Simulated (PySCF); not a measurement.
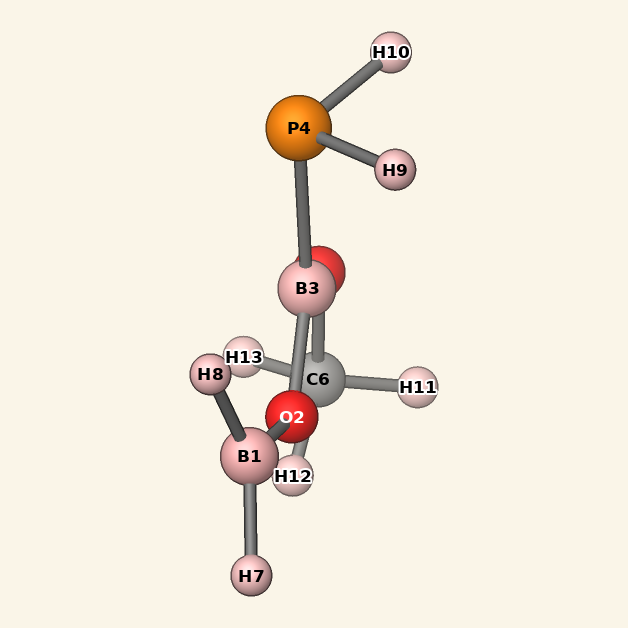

O5 lies behind B3. The molecule seen nearly along the B3–O5 bond, B3 in front. Atoms fade into the background with distance from the viewer. The computed structure is the end point of a PBE0-D3(BJ)/def2-SVP optimisation. No frequency run is at hand to confirm it as a minimum.

**What is the torsion angle P4–B3–O5–C6? The sign is positive where the front bond must turn clockwise to cover the back bond.**

−176°, antiperiplanar (anti).

The PBE0-D3(BJ)/def2-SVP geometry optimisation behind this (13 atoms in its input) needed 4.4 min of wall time on one thread of Arm Neoverse V1, with a peak memory of 0.51 GiB. The host was shared with other jobs, which can slow a run.
